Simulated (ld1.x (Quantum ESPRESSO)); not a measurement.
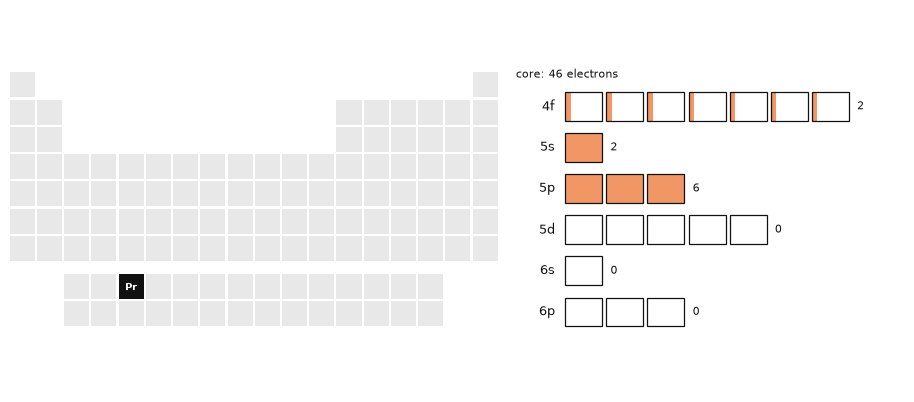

Left, the place of praseodymium in the periodic table; right, the valence shells of the reference configuration: a box for each of the 2l + 1 orbitals, shaded by the share of the shell that is filled, with the electron count at the right.

**Run report: Pr, pseudopotential generation (part 1 of 2)**

- system: praseodymium (Pr, Z = 59), core [Kr] 4d10, reference valence 4f2 5s2 5p6 5d0 6s0 6p0 (an ion of charge +3), valence charge 13.
- method: PAW potential, PW91, fully relativistic, made with ld1.x (Quantum ESPRESSO) 7.5

**Log**
```
     Program LD1 v.7.5
     --------------------------- All-electron run ----------------------------

     Pr
     dirac relativistic calculation

     atomic number is 59.00
     dft =PW91   lsd =0 sic =0 latt =0  beta=0.20 tr2=1.0E-14
     Exchange-correlation= PW91
                           (   1   4   2   2   0   0   0)
     mesh =1255 r(mesh) =  99.23220 a.u. xmin = -7.00 dx = 0.01250
     1 Ry =  13.60569312 eV, c = 137.03599908

     n l j   nl                  e(Ry)          e(Ha)          e(eV)
     Spin orbit split results
     1 0 0.5 1S 1( 2.00)     -3073.2706     -1536.6353    -41813.9770
     2 0 0.5 2S 1( 2.00)      -496.0852      -248.0426     -6749.5836
     2 1 0.5 2P 1( 2.00)      -468.9749      -234.4874     -6380.7283
     2 1 1.5 2P 1( 4.00)      -433.5210      -216.7605     -5898.3535
     3 0 0.5 3S 1( 2.00)      -108.8360       -54.4180     -1480.7889
     3 1 0.5 3P 1( 2.00)       -97.3081       -48.6541     -1323.9442
     3 1 1.5 3P 1( 4.00)       -90.2857       -45.1429     -1228.3999
     4 0 0.5 4S 1( 2.00)       -23.4279       -11.7139      -318.7527
     4 1 0.5 4P 1( 2.00)       -19.1090        -9.5545      -259.9916
     4 1 1.5 4P 1( 4.00)       -17.5871        -8.7936      -239.2847
     3 2 1.5 3D 1( 4.00)       -70.1678       -35.0839      -954.6814
     3 2 2.5 3D 1( 6.00)       -68.6547       -34.3274      -934.0954
     5 0 0.5 5S 1( 2.00)        -4.8214        -2.4107       -65.5990
     5 1 0.5 5P 1( 2.00)        -3.6197        -1.8098       -49.2483
     5 1 1.5 5P 1( 4.00)        -3.3888        -1.6944       -46.1076
     4 2 1.5 4D 1( 4.00)       -10.4894        -5.2447      -142.7151
     4 2 2.5 4D 1( 6.00)       -10.2207        -5.1103      -139.0595
     4 3 2.5 4F 1( 0.86)        -2.2119        -1.1060       -30.0947
     4 3 3.5 4F 1( 1.14)        -2.1824        -1.0912       -29.6936
     5 2 1.5 5D 1( 0.00)        -1.7776        -0.8888       -24.1855
     5 2 2.5 5D 1( 0.00)        -1.7529        -0.8764       -23.8492
     6 0 0.5 6S 1( 0.00)        -1.5587        -0.7793       -21.2070
     6 1 0.5 6P 1( 0.00)        -1.2425        -0.6213       -16.9055
     6 1 1.5 6P 1( 0.00)        -1.1954        -0.5977       -16.2644
     Averaged results
     1 0     1S 1( 2.00)     -3073.2706     -1536.6353    -41813.9770
     2 0     2S 1( 2.00)      -496.0852      -248.0426     -6749.5836
     2 1     2P 1( 6.00)      -445.3390      -222.6695     -6059.1451
     3 0     3S 1( 2.00)      -108.8360       -54.4180     -1480.7889
     3 1     3P 1( 6.00)       -92.6265       -46.3133     -1260.2480
     4 0     4S 1( 2.00)       -23.4279       -11.7139      -318.7527
     4 1     4P 1( 6.00)       -18.0944        -9.0472      -246.1870
     3 2     3D 1(10.00)       -69.2600       -34.6300      -942.3298
     5 0     5S 1( 2.00)        -4.8214        -2.4107       -65.5990
     5 1     5P 1( 6.00)        -3.4658        -1.7329       -47.1545
     4 2     4D 1(10.00)       -10.3282        -5.1641      -140.5217
     4 3     4F 1( 2.00)        -2.1951        -1.0975       -29.8655
     5 2     5D 1( 0.00)        -1.7628        -0.8814       -23.9837
     6 0     6S 1( 0.00)        -1.5587        -0.7793       -21.2070
     6 1     6P 1( 0.00)        -1.2111        -0.6056       -16.4781

     final scf error:  4.8E-15 reached in  26 iterations

     Etot =  -18484.755948 Ry,   -9242.377974 Ha, -251497.916875 eV

     Ekin =   19884.593876 Ry,    9942.296938 Ha,  270543.682153 eV
     Encl =  -44982.324341 Ry,  -22491.162171 Ha, -612015.700948 eV
     Eh   =    7046.790909 Ry,    3523.395455 Ha,   95876.474615 eV
     Exc  =    -433.816392 Ry,    -216.908196 Ha,   -5902.372695 eV

     normalization and overlap integrals

     s(1S/1S) =  1.000000  <r> =   0.0241  <r2> =    0.0008  r(max) =   0.0153
     s(2S/2S) =  1.000000  <r> =   0.1026  <r2> =    0.0125  r(max) =   0.0872
     s(2P/2P) =  1.000000  <r> =   0.0860  <r2> =    0.0091  r(max) =   0.0670
     s(2P/2P) =  1.000000  <r> =   0.0924  <r2> =    0.0104  r(max) =   0.0723
     s(3S/3S) =  1.000000  <r> =   0.2720  <r2> =    0.0847  r(max) =   0.2491
     s(3P/3P) =  1.000000  <r> =   0.2617  <r2> =    0.0796  r(max) =   0.2369
     s(3P/3P) =  1.000000  <r> =   0.2740  <r2> =    0.0871  r(max) =   0.2491
     s(4S/4S) =  1.000000  <r> =   0.6213  <r2> =    0.4357  r(max) =   0.5755
     s(4P/4P) =  1.000000  <r> =   0.6387  <r2> =    0.4640  r(max) =   0.5901
     s(4P/4P) =  1.000000  <r> =   0.6662  <r2> =    0.5047  r(max) =   0.6126
     s(3D/3D) =  1.000000  <r> =   0.2452  <r2> =    0.0710  r(max) =   0.1989
     s(3D/3D) =  1.000000  <r> =   0.2491  <r2> =    0.0731  r(max) =   0.2014
     s(5S/5S) =  1.000000  <r> =   1.4679  <r2> =    2.4151  r(max) =   1.3297
     s(5P/5P) =  1.000000  <r> =   1.6282  <r2> =    2.9878  r(max) =   1.4513
     s(5P/5P) =  1.000000  <r> =   1.7020  <r2> =    3.2636  r(max) =   1.5257
     s(4D/4D) =  1.000000  <r> =   0.7172  <r2> =    0.5967  r(max) =   0.6281
     s(4D/4D) =  1.000000  <r> =   0.7270  <r2> =    0.6129  r(max) =   0.6360
     s(4F/4F) =  1.000000  <r> =   1.0078  <r2> =    1.3034  r(max) =   0.6770
     s(4F/4F) =  1.000000  <r> =   1.0172  <r2> =    1.3287  r(max) =   0.6770
     s(5D/5D) =  1.000000  <r> =   2.2931  <r2> =    6.0028  r(max) =   1.9347
     s(5D/5D) =  1.000000  <r> =   2.3228  <r2> =    6.1561  r(max) =   1.9591
     s(6S/6S) =  1.000000  <r> =   3.3143  <r2> =   12.1713  r(max) =   3.1502
     s(6P/6P) =  1.000000  <r> =   3.7317  <r2> =   15.4740  r(max) =   3.5696
     s(6P/6P) =  1.000000  <r> =   3.8453  <r2> =   16.4410  r(max) =   3.6600

     ------------------------ End of All-electron run ------------------------

     --------------------- Generating PAW atomic setup --------------------

      Generating local potential from pseudized AE potential:
      Matching radius rcloc =   2.5500
      Enforcing V''(0)=0 (lloc=-2)

      Local pseudo, rcloc= 2.579 Estimated cut-off energy=     4.67 Ry

      Computing core charge for nlcc:

       r > 1.67 : true rho core
      Core charge pseudized with two Bessel functions
      Integrated core pseudo-charge :   3.57

     Fully relativistic calculation: |psi|^2

     Wfc 5S LC norm =  0.99977506 SC norm =  0.00022492 missing  0.00000002
     Speed at rcutus      0.325 a.u.,  v/c =  0.002373,  (v/c)^2 = -0.00000563

     Wfc 6S LC norm =  0.99994644 SC norm =  0.00005086 missing  0.00000269
     Speed at rcutus      0.656 a.u.,  v/c =  0.004785,  (v/c)^2 =  0.00002290

     Wfc 5P LC norm =  0.99981679 SC norm =  0.00018316 missing  0.00000005
     Speed at rcutus      0.256 a.u.,  v/c =  0.001865,  (v/c)^2 = -0.00000348

     Wfc 5P LC norm =  0.99983110 SC norm =  0.00016873 missing  0.00000017
     Speed at rcutus      0.267 a.u.,  v/c =  0.001947,  (v/c)^2 = -0.00000379

     Wfc 6P LC norm =  0.99995543 SC norm =  0.00004412 missing  0.00000045
     Speed at rcutus      0.598 a.u.,  v/c =  0.004364,  (v/c)^2 =  0.00001905

     Wfc 6P LC norm =  0.99995712 SC norm =  0.00003828 missing  0.00000460
     Speed at rcutus      0.572 a.u.,  v/c =  0.004176,  (v/c)^2 =  0.00001744

     Wfc 5D LC norm =  0.99990637 SC norm =  0.00009351 missing  0.00000012
     Speed at rcutus      0.920 a.u.,  v/c =  0.006713,  (v/c)^2 =  0.00004506

     Wfc 5D LC norm =  0.99990858 SC norm =  0.00008945 missing  0.00000197
     Speed at rcutus      0.928 a.u.,  v/c =  0.006774,  (v/c)^2 =  0.00004588

     Wfc 4F LC norm =  0.99961640 SC norm =  0.00038360 missing  0.00000000
     Speed at rcutus      0.806 a.u.,  v/c =  0.005882,  (v/c)^2 =  0.00003460

     Wfc 4F LC norm =  0.99962179 SC norm =  0.00037814 missing  0.00000007
     Speed at rcutus      0.819 a.u.,  v/c =  0.005977,  (v/c)^2 =  0.00003573
      Wfc-us  5S rcutus= 2.711  Estimated cut-off energy=     7.87 Ry
      Wfc-us  6S rcutus= 2.711  Estimated cut-off energy=    16.18 Ry
      Wfc-us  5P rcutus= 2.997  Estimated cut-off energy=     9.90 Ry
      Wfc-us  5P rcutus= 2.997  Estimated cut-off energy=     9.82 Ry
      Wfc-us  6P rcutus= 2.997  Estimated cut-off energy=     7.70 Ry
      Wfc-us  6P rcutus= 2.997  Estimated cut-off energy=    18.56 Ry
      Wfc-us  5D rcutus= 2.276  Estimated cut-off energy=    21.93 Ry
      Wfc-us  5D rcutus= 2.276  Estimated cut-off energy=    21.89 Ry
      Wfc-us  5D rcutus= 2.276  Estimated cut-off energy=    41.76 Ry
      Wfc-us  5D rcutus= 2.276  Estimated cut-off energy=    41.55 Ry
      Wfc-us  4F rcutus= 1.729  Estimated cut-off energy=    53.54 Ry
      Wfc-us  4F rcutus= 1.729  Estimated cut-off energy=    53.50 Ry
      Wfc-us  4F rcutus= 1.729  Estimated cut-off energy=    50.22 Ry
      Wfc-us  4F rcutus= 1.729  Estimated cut-off energy=    50.16 Ry

     Required augmentation: BESSEL   radius:    1.100000
     Suggested rho cutoff for augmentation: 127.22 Ry

     Estimated PAW energy = -509.317226 Ryd

     The PAW screened D coefficients
     0.25828     2.03257     0.00000     0.00000     0.00000     0.00000
     0.00000     0.00000     0.00000     0.00000     0.00000     0.00000
     0.00000     0.00000
     2.03257     1.56795     0.00000     0.00000     0.00000     0.00000
     0.00000     0.00000     0.00000     0.00000     0.00000     0.00000
     0.00000     0.00000
     0.00000     0.00000    -1.89847     0.00000    -0.81905     0.00000
     0.00000     0.00000     0.00000     0.00000     0.00000     0.00000
     0.00000     0.00000
     0.00000     0.00000     0.00000    -1.39774     0.00000     0.83989
     0.00000     0.00000     0.00000     0.00000     0.00000     0.00000
     0.00000     0.00000
     0.00000     0.00000    -0.81905     0.00000     0.05250     0.00000
     0.00000     0.00000     0.00000     0.00000     0.00000     0.00000
     0.00000     0.00000
     0.00000     0.00000     0.00000     0.83989     0.00000     0.47189
     0.00000     0.00000     0.00000     0.00000     0.00000     0.00000
     0.00000     0.00000
     0.00000     0.00000     0.00000     0.00000     0.00000     0.00000
    -0.34629     0.00000    -0.35804     0.00000     0.00000     0.00000
     0.00000     0.00000
     0.00000     0.00000     0.00000     0.00000     0.00000     0.00000
     0.00000    -0.30283     0.00000    -0.32978     0.00000     0.00000
     0.00000     0.00000
     0.00000     0.00000     0.00000     0.00000     0.00000     0.00000
    -0.35804     0.00000    -1.32047     0.00000     0.00000     0.00000
     0.00000     0.00000
     0.00000     0.00000     0.00000     0.00000     0.00000     0.00000
     0.00000    -0.32978     0.00000    -1.20971     0.00000     0.00000
     0.00000     0.00000
     0.00000     0.00000     0.00000     0.00000     0.00000     0.00000
     0.00000     0.00000     0.00000     0.00000    -3.91093     0.00000
     0.68260     0.00000
     0.00000     0.00000     0.00000     0.00000     0.00000     0.00000
     0.00000     0.00000     0.00000     0.00000     0.00000    -3.89162
     0.00000     0.66883
     0.00000     0.00000     0.00000     0.00000     0.00000     0.00000
     0.00000     0.00000     0.00000     0.00000     0.68260     0.00000
     0.17486     0.00000
     0.00000     0.00000     0.00000     0.00000     0.00000     0.00000
     0.00000     0.00000     0.00000     0.00000     0.00000     0.66883
     0.00000     0.18775

     The PAW descreened D coefficients (US)
    -0.76547    -1.96915     0.00000     0.00000     0.00000     0.00000
     0.00000     0.00000     0.00000     0.00000     0.00000     0.00000
     0.00000     0.00000
    -1.96915    -2.95543     0.00000     0.00000     0.00000     0.00000
     0.00000     0.00000     0.00000     0.00000     0.00000     0.00000
     0.00000     0.00000
     0.00000     0.00000     2.15048     0.00000     1.96798     0.00000
     0.00000     0.00000     0.00000     0.00000     0.00000     0.00000
     0.00000     0.00000
     0.00000     0.00000     0.00000     1.63731     0.00000    -2.85328
     0.00000     0.00000     0.00000     0.00000     0.00000     0.00000
     0.00000     0.00000
     0.00000     0.00000     1.96798     0.00000     0.69545     0.00000
     0.00000     0.00000     0.00000     0.00000     0.00000     0.00000
     0.00000     0.00000
     0.00000     0.00000     0.00000    -2.85328     0.00000    -6.48130
     0.00000     0.00000     0.00000     0.00000     0.00000     0.00000
     0.00000     0.00000
     0.00000     0.00000     0.00000     0.00000     0.00000     0.00000
    -0.65174     0.00000    -1.20126     0.00000     0.00000     0.00000
     0.00000     0.00000
     0.00000     0.00000     0.00000     0.00000     0.00000     0.00000
     0.00000    -0.62892     0.00000    -1.14028     0.00000     0.00000
     0.00000     0.00000
     0.00000     0.00000     0.00000     0.00000     0.00000     0.00000
    -1.20126     0.00000    -3.08330     0.00000     0.00000     0.00000
     0.00000     0.00000
     0.00000     0.00000     0.00000     0.00000     0.00000     0.00000
     0.00000    -1.14028     0.00000    -2.88485     0.00000     0.00000
     0.00000     0.00000
     0.00000     0.00000     0.00000     0.00000     0.00000     0.00000
     0.00000     0.00000     0.00000     0.00000     2.39080     0.00000
     3.25375     0.00000
     0.00000     0.00000     0.00000     0.00000     0.00000     0.00000
     0.00000     0.00000     0.00000     0.00000     0.00000     2.33816
     0.00000     3.25135
     0.00000     0.00000     0.00000     0.00000     0.00000     0.00000
     0.00000     0.00000     0.00000     0.00000     3.25375     0.00000
     1.10482     0.00000
     0.00000     0.00000     0.00000     0.00000     0.00000     0.00000
     0.00000     0.00000     0.00000     0.00000     0.00000     3.25135
     0.00000     1.13678

     ------------------- End of pseudopotential generation -------------------

     --------------------------- All-electron run ----------------------------

     Pr
     dirac relativistic calculation

     atomic number is 59.00
     dft = SLA  PW   GGX  GGC   lsd =0 sic =0 latt =0  beta=0.20 tr2=1.0E-14
     Exchange-correlation=  SLA  PW   GGX  GGC
                           (   1   4   2   2   0   0   0)
     mesh =1255 r(mesh) =  99.23220 a.u. xmin = -7.00 dx = 0.01250
     1 Ry =  13.60569312 eV, c = 137.03599908

     n l j   nl                  e(Ry)          e(Ha)          e(eV)
     Spin orbit split results
     1 0 0.5 1S 1( 2.00)     -3073.2706     -1536.6353    -41813.9770
     2 0 0.5 2S 1( 2.00)      -496.0852      -248.0426     -6749.5836
     2 1 0.5 2P 1( 2.00)      -468.9749      -234.4874     -6380.7283
     2 1 1.5 2P 1( 4.00)      -433.5210      -216.7605     -5898.3535
     3 0 0.5 3S 1( 2.00)      -108.8360       -54.4180     -1480.7889
     3 1 0.5 3P 1( 2.00)       -97.3081       -48.6541     -1323.9442
     3 1 1.5 3P 1( 4.00)       -90.2857       -45.1429     -1228.3999
     4 0 0.5 4S 1( 2.00)       -23.4279       -11.7139      -318.7527
     4 1 0.5 4P 1( 2.00)       -19.1090        -9.5545      -259.9916
     4 1 1.5 4P 1( 4.00)       -17.5871        -8.7936      -239.2847
     3 2 1.5 3D 1( 4.00)       -70.1678       -35.0839      -954.6814
     3 2 2.5 3D 1( 6.00)       -68.6547       -34.3274      -934.0954
     5 0 0.5 5S 1( 2.00)        -4.8214        -2.4107       -65.5990
     5 1 0.5 5P 1( 2.00)        -3.6197        -1.8098       -49.2483
     5 1 1.5 5P 1( 4.00)        -3.3888        -1.6944       -46.1076
     4 2 1.5 4D 1( 4.00)       -10.4894        -5.2447      -142.7151
     4 2 2.5 4D 1( 6.00)       -10.2207        -5.1103      -139.0595
     4 3 2.5 4F 1( 0.86)        -2.2119        -1.1060       -30.0947
     4 3 3.5 4F 1( 1.14)        -2.1824        -1.0912       -29.6936
     5 2 1.5 5D 1( 0.00)        -1.7776        -0.8888       -24.1855
     5 2 2.5 5D 1( 0.00)        -1.7529        -0.8764       -23.8492
     6 0 0.5 6S 1( 0.00)        -1.5587        -0.7793       -21.2070
     6 1 0.5 6P 1( 0.00)        -1.2425        -0.6213       -16.9055
     6 1 1.5 6P 1( 0.00)        -1.1954        -0.5977       -16.2644
     Averaged results
     1 0     1S 1( 2.00)     -3073.2706     -1536.6353    -41813.9770
     2 0     2S 1( 2.00)      -496.0852      -248.0426     -6749.5836
     2 1     2P 1( 6.00)      -445.3390      -222.6695     -6059.1451
     3 0     3S 1( 2.00)      -108.8360       -54.4180     -1480.7889
     3 1     3P 1( 6.00)       -92.6265       -46.3133     -1260.2480
     4 0     4S 1( 2.00)       -23.4279       -11.7139      -318.7527
     4 1     4P 1( 6.00)       -18.0944        -9.0472      -246.1870
     3 2     3D 1(10.00)       -69.2600       -34.6300      -942.3298
     5 0     5S 1( 2.00)        -4.8214        -2.4107       -65.5990
     5 1     5P 1( 6.00)        -3.4658        -1.7329       -47.1545
     4 2     4D 1(10.00)       -10.3282        -5.1641      -140.5217
     4 3     4F 1( 2.00)        -2.1951        -1.0975       -29.8655
     5 2     5D 1( 0.00)        -1.7628        -0.8814       -23.9837
     6 0     6S 1( 0.00)        -1.5587        -0.7793       -21.2070
     6 1     6P 1( 0.00)        -1.2111        -0.6056       -16.4781

     final scf error:  4.8E-15 reached in  26 iterations

     Etot =  -18484.755948 Ry,   -9242.377974 Ha, -251497.916875 eV

     Ekin =   19884.593876 Ry,    9942.296938 Ha,  270543.682153 eV
     Encl =  -44982.324341 Ry,  -22491.162171 Ha, -612015.700948 eV
     Eh   =    7046.790909 Ry,    3523.395455 Ha,   95876.474615 eV
     Exc  =    -433.816392 Ry,    -216.908196 Ha,   -5902.372695 eV

     normalization and overlap integrals

     s(1S/1S) =  1.000000  <r> =   0.0241  <r2> =    0.0008  r(max) =   0.0153
     s(2S/2S) =  1.000000  <r> =   0.1026  <r2> =    0.0125  r(max) =   0.0872
     s(2P/2P) =  1.000000  <r> =   0.0860  <r2> =    0.0091  r(max) =   0.0670
     s(2P/2P) =  1.000000  <r> =   0.0924  <r2> =    0.0104  r(max) =   0.0723
     s(3S/3S) =  1.000000  <r> =   0.2720  <r2> =    0.0847  r(max) =   0.2491
     s(3P/3P) =  1.000000  <r> =   0.2617  <r2> =    0.0796  r(max) =   0.2369
     s(3P/3P) =  1.000000  <r> =   0.2740  <r2> =    0.0871  r(max) =   0.2491
     s(4S/4S) =  1.000000  <r> =   0.6213  <r2> =    0.4357  r(max) =   0.5755
     s(4P/4P) =  1.000000  <r> =   0.6387  <r2> =    0.4640  r(max) =   0.5901
     s(4P/4P) =  1.000000  <r> =   0.6662  <r2> =    0.5047  r(max) =   0.6126
     s(3D/3D) =  1.000000  <r> =   0.2452  <r2> =    0.0710  r(max) =   0.1989
     s(3D/3D) =  1.000000  <r> =   0.2491  <r2> =    0.0731  r(max) =   0.2014
     s(5S/5S) =  1.000000  <r> =   1.4679  <r2> =    2.4151  r(max) =   1.3297
     s(5P/5P) =  1.000000  <r> =   1.6282  <r2> =    2.9878  r(max) =   1.4513
     s(5P/5P) =  1.000000  <r> =   1.7020  <r2> =    3.2636  r(max) =   1.5257
     s(4D/4D) =  1.000000  <r> =   0.7172  <r2> =    0.5967  r(max) =   0.6281
     s(4D/4D) =  1.000000  <r> =   0.7270  <r2> =    0.6129  r(max) =   0.6360
     s(4F/4F) =  1.000000  <r> =   1.0078  <r2> =    1.3034  r(max) =   0.6770
     s(4F/4F) =  1.000000  <r> =   1.0172  <r2> =    1.3287  r(max) =   0.6770
     s(5D/5D) =  1.000000  <r> =   2.2931  <r2> =    6.0028  r(max) =   1.9347
     s(5D/5D) =  1.000000  <r> =   2.3228  <r2> =    6.1561  r(max) =   1.9591
     s(6S/6S) =  1.000000  <r> =   3.3143  <r2> =   12.1713  r(max) =   3.1502
     s(6P/6P) =  1.000000  <r> =   3.7317  <r2> =   15.4740  r(max) =   3.5696
     s(6P/6P) =  1.000000  <r> =   3.8453  <r2> =   16.4410  r(max) =   3.6600

     ------------------------ End of All-electron run ------------------------

     Computing logarithmic derivative in   3.25025
     Computing logarithmic derivative in   3.25025
     Computing the partial wave expansion
     R is outside the sphere for l=    0 j= 0.50
     R is outside the sphere for l=    0 j= 0.50
     R is outside the sphere for l=    1 j= 0.50
     R is outside the sphere for l=    1 j= 0.50
     R is outside the sphere for l=    1 j= 1.50
     R is outside the sphere for l=    1 j= 1.50
     R is outside the sphere for l=    2 j= 1.50
     R is outside the sphere for l=    2 j= 1.50
     R is outside the sphere for l=    2 j= 2.50
     R is outside the sphere for l=    2 j= 2.50
     R is outside the sphere for l=    3 j= 2.50
     R is outside the sphere for l=    3 j= 2.50
     R is outside the sphere for l=    3 j= 3.50
     R is outside the sphere for l=    3 j= 3.50

     ---------------------- Testing the pseudopotential ----------------------

     Pr
     dirac relativistic calculation

     atomic number is 59.00   valence charge is 13.00
     dft = SLA  PW   GGX  GGC   lsd =0 sic =0 latt =0  beta=0.20 tr2=1.0E-14
     mesh =1255 r(mesh) =  99.23220 xmin = -7.00 dx = 0.01250

     n l  j  nl             e AE (Ry)       e PS (Ry)    De AE-PS (Ry)
     4 3 2.5 4F   1( 0.86)       -2.21192       -2.21192       -0.00000
     4 3 3.5 4F   1( 1.14)       -2.18244       -2.18244       -0.00000
     1 0 0.5 5S   1( 2.00)       -4.82144       -4.82144       -0.00000
     2 1 0.5 5P   1( 2.00)       -3.61968       -3.61968       -0.00000
     2 1 1.5 5P   1( 4.00)       -3.38885       -3.38884       -0.00000
     3 2 1.5 5D   1( 0.00)       -1.77760       -1.77760       -0.00000
     3 2 2.5 5D   1( 0.00)       -1.75288       -1.75289        0.00000
     2 0 0.5 6S   1( 0.00)       -1.55868       -1.55868       -0.00000
     3 1 0.5 6P   1( 0.00)       -1.24253       -1.24253       -0.00000
     3 1 1.5 6P   1( 0.00)       -1.19541       -1.19541       -0.00000

     eps = 2.4E-15  iter =  6

     Etot =  -18484.755948 Ry,   -9242.377974 Ha, -251497.916875 eV
     Etotps =  -509.317224 Ry,    -254.658612 Ha,   -6929.613858 eV

     Ekin =     173.801101 Ry,      86.900551 Ha,    2364.684450 eV
     Encl =    -309.072166 Ry,    -154.536083 Ha,   -4205.141037 eV
     Ehrt =      59.770235 Ry,      29.885118 Ha,     813.215481 eV
     Ecxc =    -433.816396 Ry,    -216.908198 Ha,   -5902.372751 eV
     (Ecc =      -4.492614 Ry,      -2.246307 Ha,     -61.125124 eV)

     ---------------------- End of pseudopotential test ----------------------
```

(Continued in part 2.) Outcome of the run: generated.

Run time: the run behind this needed 4.7 s on one thread (processor not recorded).
